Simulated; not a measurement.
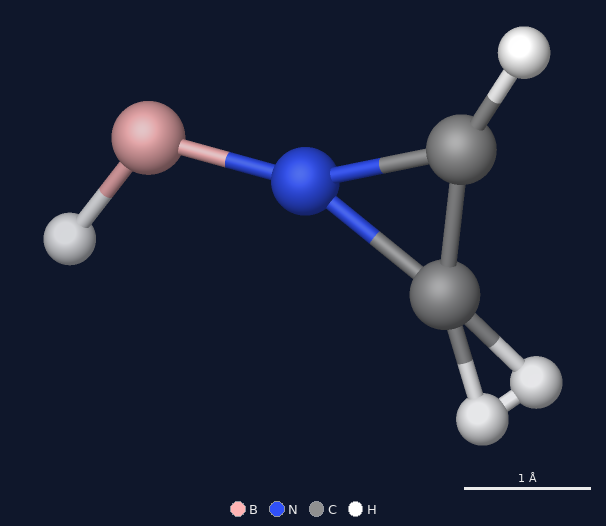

Starting geometry of the run.

Input:

```yaml
crystal:
  periodic: [false, false, false]
  atoms:
    - {symbol: B, position_ang: [-0.716039, 1.200497, -0.435487]}
    - {symbol: N, position_ang: [-0.048055, 0.080477, -0.029283]}
    - {symbol: C, position_ang: [1.086841, -0.613270, 0.515979]}
    - {symbol: C, position_ang: [0.075074, -1.334829, 0.190685]}
    - {symbol: H, position_ang: [-1.824289, 1.072298, -0.871225]}
    - {symbol: H, position_ang: [0.007025, -2.364823, -0.050317]}
    - {symbol: H, position_ang: [2.073751, -0.418797, 0.894424]}
    - {symbol: H, position_ang: [-0.485460, -2.244029, 0.071579]}
basis:
  gaussian: {orbitals: def2-SVP}
hamiltonian: {xc: pbe, dispersion: d4}
relax: {f_tol: 0.03, max_steps: 250}
```

Command:

```sh
dft run in.yaml --threads 2 --pin off --events-out ev --progress --plain --max-ram 4352MiB
```

Output (its end):

```
mean field -4295.92891267 eV, -157.8724756555 hartree, gradient 2.4e-5 eV, S^2 0.000000; 1 other end points of the search recorded, 0 dependent functions left out
the calculation of the forces begins
reference -4295.92894595 eV, -157.8724768783 hartree; 14, 14 occupied and 62, 62 virtual orbitals, 874 factors
Total energy: -4296.05390927 eV, -157.8770691957 hartree
Atom 0 at    -0.921057     1.261879    -0.454666 Å, force     0.000715     0.000087     0.000243 eV/Å
Atom 1 at    -0.186928     0.289142    -0.141142 Å, force    -0.001867     0.004254    -0.000513 eV/Å
Atom 2 at     0.644296    -0.733840     0.202317 Å, force     0.000010     0.002189     0.000388 eV/Å
Atom 3 at     0.281636    -2.031995     0.312120 Å, force     0.002950    -0.008143     0.000929 eV/Å
Atom 4 at    -1.616948     2.178117    -0.750901 Å, force    -0.000616     0.000730    -0.000414 eV/Å
Atom 5 at     1.026632    -2.788416     0.595699 Å, force     0.000019     0.000930     0.000712 eV/Å
Atom 6 at     1.693798    -0.440730     0.400335 Å, force    -0.002009    -0.002485    -0.000886 eV/Å
Atom 7 at    -0.752581    -2.356633     0.122595 Å, force     0.000798     0.002437    -0.000459 eV/Å
Dipole moment:     0.008982     0.049056    -0.005225 e Å
```

The run behind this (8 atoms in its input) took 26 s of wall time on 2 threads of Arm Neoverse N1. The host was shared with other jobs. The program was a development build.
